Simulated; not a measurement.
# GaI3 (model cell, started as ReO3 type), mode at Γ of 57.6i cm⁻¹, pattern of space group no. 99: energy from the parent against largest atomic shift, fitted and tested on a withheld row

System: GaI3 (model cell, started as ReO3 type), mode at Γ of 57.6i cm⁻¹, pattern of space group no. 99, 1 Ga and 3 I in the cell. Cell as run: a = 5.587, b = 5.587, c = 5.587 Å, angles 90.0, 90.0, 90.0°, 4 atoms. From the study “GaI3 (model cell, started as ReO3 type): following an unstable mode”.

Method: DFT PBEsol, scalar-relativistic, plane waves, PAW. Settings shared by all rows: cutoff 420 eV, Methfessel-Paxton occupations, smearing width 0.15 eV. Each path keeps the symmetry of its pattern, so a lower phase may lie along a pattern not tried. Spin-orbit coupling is left out, which can matter for the heavy elements here. The starting cell was built on a prototype and not taken from a measurement, so the phase need not exist.

Results; the value marked ? is withheld:

| largest atomic shift (Å) | energy from the parent (meV/atom) |
| --- | --- |
| 0 | 0.00 |
| 0.04 | -0.26 |
| 0.08 | -1.02 |
| 0.14 | -2.93 |
| 0.22 | -6.19 |
| 0.32 | -8.97 |
| 0.45 | -1.82 |
| 0.6 | ? |

**Question.** Fit the rows given and predict the energy from the parent at largest atomic shift = 0.6 Å.

**Law.** Measured from the parent, where it is zero, the energy is expanded in even powers of the amplitude, as for a mode whose two signs are alike. In symbols, E = c2 u² + c4 u⁴ + c6 u⁶, with energy from the parent in meV/atom.

**Fit.** Least squares on 6 rows gives c2 = -163.172, c4 = 714.517 and c6 = 231.532.

| largest atomic shift (Å) | computed | fit | computed − fit |
| --- | --- | --- | --- |
| 0.04 | -0.26 | -0.259 | -0.001 |
| 0.08 | -1.02 | -1.015 | -0.005 |
| 0.14 | -2.93 | -2.922 | -0.008 |
| 0.22 | -6.19 | -6.197 | 0.007 |
| 0.32 | -8.97 | -8.968 | -0.002 |
| 0.45 | -1.82 | -1.820 | 0.000 |

The quadratic term is negative, so the parent is unstable along this mode; the fit's minimum lies at u = 0.329 Å, 9 meV/atom down.

**Prediction.** At largest atomic shift = 0.6 Å the law predicts 44.662 meV/atom. The computed value is 41.32 meV/atom, 3.342 below the prediction (7.5 % of it). The row lies beyond the fitted rows, so this is an extrapolation. The miss is 670 times the rms residual of the fit, 0.005.

So the prediction fails: the law follows the fitted rows but not this one.

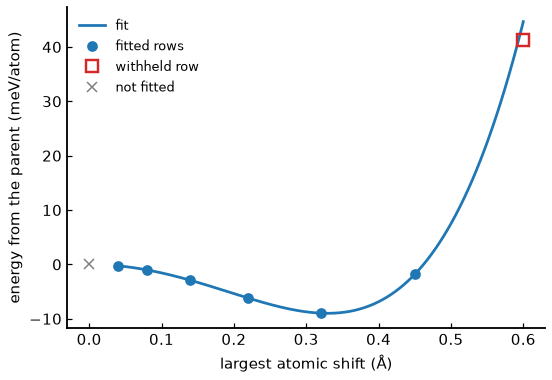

The rows, the fitted law and the withheld row.

Wall times in the study that this comes from, which may hold more runs than are used here (PBEsol, GaI3, 4 atoms, cutoff 420 eV), all on 4 threads of Arm Neoverse V2, shared host:

| run | k-mesh | runs | wall time |
| --- | --- | --- | --- |
| SCF | 4×4×4 | 1 | 1.3 s |
| cell relaxation | 8×8×8 | 2 | 14 to 18 s each |
| DFPT phonons | 8×8×8 | 1 | 1.9 min |
| SCF | 8×8×8 | 8 | 3.7 to 21 s each |

[Hosts, paths, dates, database ids (printed as entryN), source tags and the programs' standing remarks are cut or masked in the printed files.]
